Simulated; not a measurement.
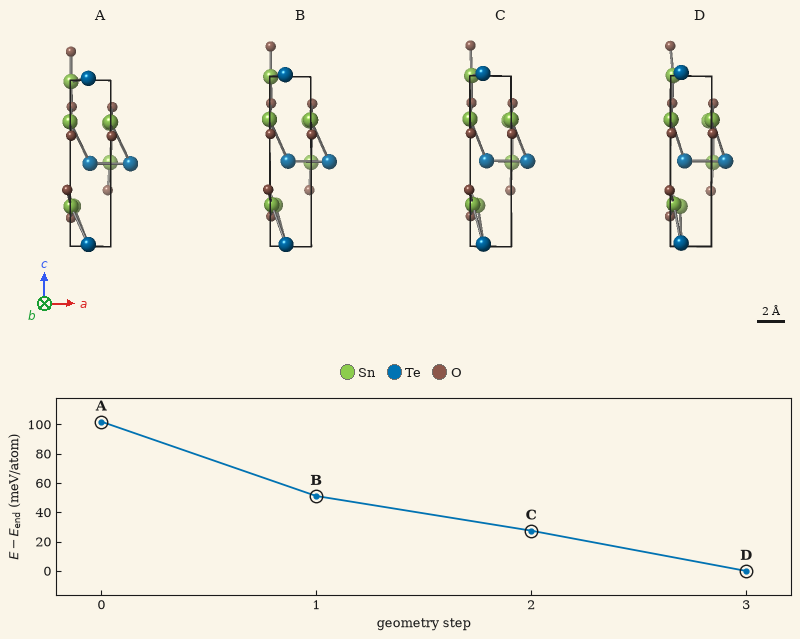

Frames of a relaxation of crystalline Sn3TeO2 (a generated structure, set up in P1) (coarse preliminary run), marked on the history of the run. A ball-and-stick model of the cell of the calculation, seen along the b axis.

All numbers below come from an electronic-structure code, DFT PBE, scalar-relativistic, plane waves, PAW. Set-up: plane-wave cutoff 420 eV; k-point mesh 8 × 4 × 2; occupations gaussian; smearing width 0.2 eV; no spin polarisation; cell and atoms relaxed; force threshold 0.025 eV/Å; at most 60 steps.

> What happens along the run?

The run was cut off at its time limit before the relaxation converged, so the last structure is only a point on the way. The largest move relative to the cell is that of a Te atom, 0.58 Å roughly along −a. By element the largest moves are Te 0.58 Å, Sn 0.50 Å, O 0.22 Å. The volume changes by +3.2 %, with a 3.061 → 3.100 Å (+1.3 %), b 7.416 → 7.370 Å (−0.6 %), c 12.550 → 12.868 Å (+2.5 %), α 89.2° → 89.6°, β 90.5° → 90.3°, γ 90.4° → 90.1°. Some distances before and after: Sn–Te 3.963 → 3.470 Å, Sn–Te 3.605 → 3.274 Å, Sn–Te 3.860 → 3.532 Å, Sn–Te 3.844 → 3.557 Å. Among the angles between lasting bonds that change: O–Sn–O 160.2° → 136.5°, O–Sn–O 168.1° → 160.3°, O–Sn–O 170.4° → 163.1°. The space group stays P1 (No. 1). The energy falls by 102 meV per atom in 3 geometry steps. Largest force component: 2.4 eV/Å at the start, 0.37 eV/Å at the end. The pressure goes from 3.58 to −0.30 GPa. From step 0 to 1: a Te atom moves most (0.20 Å), volume +4.2 %, energy −50.8 meV per atom. From step 1 to 2: a Te atom moves most (0.20 Å), volume −0.1 %, energy −23.7 meV per atom. From step 2 to 3: a Te atom moves most (0.20 Å), volume −0.9 %, energy −27.5 meV per atom.

The PBE cell relaxation behind this (12 atoms in its input) was stopped at its time limit after 6.8 min of wall time on one thread of Arm Neoverse V2, with a peak memory of 0.88 GiB. Launch command: `dft run input.yaml --threads 1 --pin off --max-ram 2560MiB --backend cpu --events-out ev --progress --plain --runs-dir out`. The host was shared, so the time is rough. The program was a development build.
